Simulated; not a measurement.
# AlCd3: a trial structure relaxed

Where does AlCd3 go from the start given, Li3N type (P6/mmm, No. 191)?

Computed with an electronic-structure code (DFT PBE, scalar-relativistic, plane waves, PAW, unless a step's input says otherwise).

## Step 1: The structure to begin with

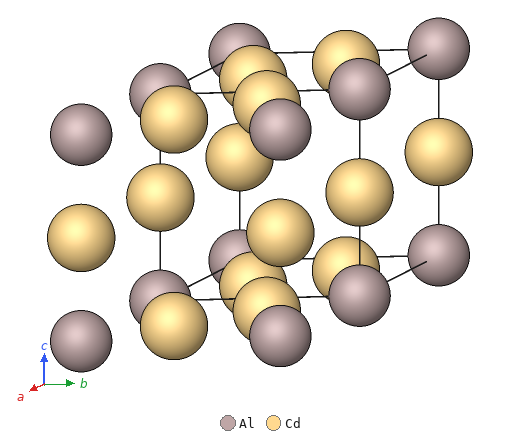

Start, viewed slightly off an axis; aluminium light grey, cadmium orange. 2×1×1 cells are drawn. Atoms on the faces are drawn again on the opposite ones.

Structure file:

```
Al Cd
1.0
     4.58383    0.00000    0.00000
    -2.29192    3.96971    0.00000
     0.00000    0.00000    4.83776
Al Cd
1 3
Direct
  0.00000 0.00000 0.00000
  0.00000 0.00000 0.50000
  0.33333 0.66667 0.00000
  0.66667 0.33333 0.00000
```

## Step 2: A first look at the start

The input, input.yaml:

```yaml
crystal:
  lattice:
    - [4.5838300625, 0.0, 0.0]
    - [-2.2919150313, 3.9697132809, 0.0]
    - [0.0, 0.0, 4.8377569621]
  atoms:
    - { symbol: Al, position: [0.0, 0.0, 0.0] }
    - { symbol: Cd, position: [0.0, 0.0, 0.5] }
    - { symbol: Cd, position: [0.3333333333, 0.6666666667, 0.0] }
    - { symbol: Cd, position: [0.6666666667, 0.3333333333, 0.0] }
basis:
  ecutwfc: 420
kpoints:
  mp_grid: { grid: [6, 6, 4] }
hamiltonian:
  xc: pbe
scf:
  occupations: { method: gaussian, width: 0.1 }
  lower_state_search: "off"
output:
  forces: true
  stress: true
  eigenvalues: true
```

Launch:

```
> dft run input.yaml --threads 1 --pin off --max-ram 2560MiB --backend cpu --events-out ev --progress --plain --runs-dir out
```

The log of the run (excerpt; [...] marks lines left out):

```text
Warning: RAYON_NUM_THREADS=1 ignored (pool sized by the plan → 1); use --threads N
[...]
Pseudopotentials: kind: paw
Pseudopotential: Al, paw, valence charge 3, recommended cutoff 420 eV (normal), Al.paw
Pseudopotential: Cd, paw, valence charge 20, recommended cutoff 420 eV (normal), Cd.paw
Functional definition: PBE
[...]
Crystal: 4 atoms, lattice volume = 88.030 Å³
Basis set: ecut = 420 eV, 1727 PW (Γ), exchange–correlation on 64×64×72 points (8 copies of the dense FFT grid, shifted against one another)
Bands: 38, of which v1, the nominal top of the filled ones, is band 32 counted from 1 (31 counted from 0)
Symmetry: 24 space group operations
Space group: P6/mmm (ITA 191), of the structure as read, at distance tolerance 4.4e-5 Å
[...]
SCF converged after 8 iterations
Free energy (F): -25298.659111 eV
[...]
E sigma→0 (E₀):  -25298.649649 eV
Entropy (-TS):   -0.018925 eV (-4.731 meV/atom)
Fermi energy:    12.082544 eV
[...]
--- Forces (eV/Å), atoms counted from 1 ---
  atom   1  Al    -0.00000000     0.00000000     0.00000000
  atom   2  Cd     0.00000000    -0.00000000     0.00000000
  atom   3  Cd     0.00000000    -0.00000000     0.00000000
  atom   4  Cd    -0.00000000     0.00000000    -0.00000000
[...]
--- Stress (GPa, compression-positive) ---
       16.411796      -0.000000       0.000000
       -0.000000      16.411796       0.000000
        0.000000       0.000000      17.011986
  P = ⅓ Tr σ = 16.6119 GPa (166.119 kbar)
--- Band table (eV; the first three rows and the last of 21) ---
[...]
```

Wall time 6.7 s (1 thread of Intel Xeon Platinum 8259CL at 2.50GHz (Skylake/Cascade Lake), shared host); peak memory 0.42 GiB.

Read-out: pressure 16.6 GPa, largest force 0.00 eV/Å, gap on this mesh none (metal). With stress or forces this large, a rough relaxation on a coarse mesh goes ahead of the careful one.

[end of part 1 of 3]
